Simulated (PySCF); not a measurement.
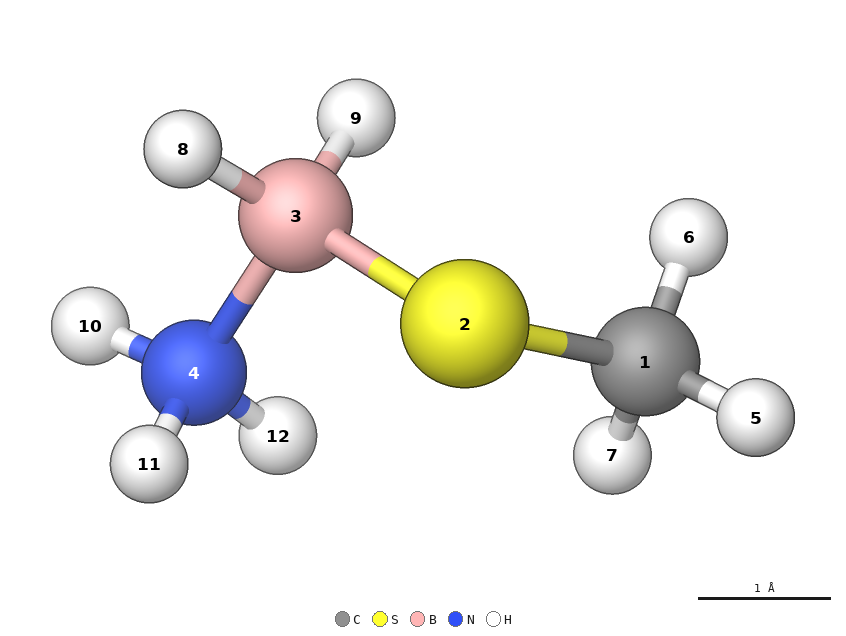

The atoms are numbered. The geometry was computed by an optimisation with PBE0-D3(BJ)/def2-SVP. No frequency run is at hand to confirm it as a minimum.

Question: Describe the coordination of atom 3.

Answer: B3 has 4 neighbours (S2 at 1.88, N4 at 1.64, H8 at 1.22, H9 at 1.22 Å); the arrangement is tetrahedral.

Question: What is the geometry at N4?

Answer: N4 has 4 neighbours (B3 at 1.64, H10 at 1.02, H11 at 1.02, H12 at 1.02 Å); the arrangement is tetrahedral.

Question: Describe the coordination of atom 1.

Answer: C1 has 4 neighbours (S2 at 1.82, H5 at 1.10, H6 at 1.10, H7 at 1.10 Å); the arrangement is tetrahedral.

Question: How are the neighbours of atom 2 arranged?

Answer: S2 has 2 neighbours (C1 at 1.82, B3 at 1.88 Å); the arrangement is bent.

Question: What is the dihedral angle C1–S2–B3–N4?

Answer: 81° in size, that is about perpendicular.

Time and hardware: the PBE0-D3(BJ)/def2-SVP geometry optimisation behind this (12 atoms in its input) took 16 s on one thread (processor not recorded).
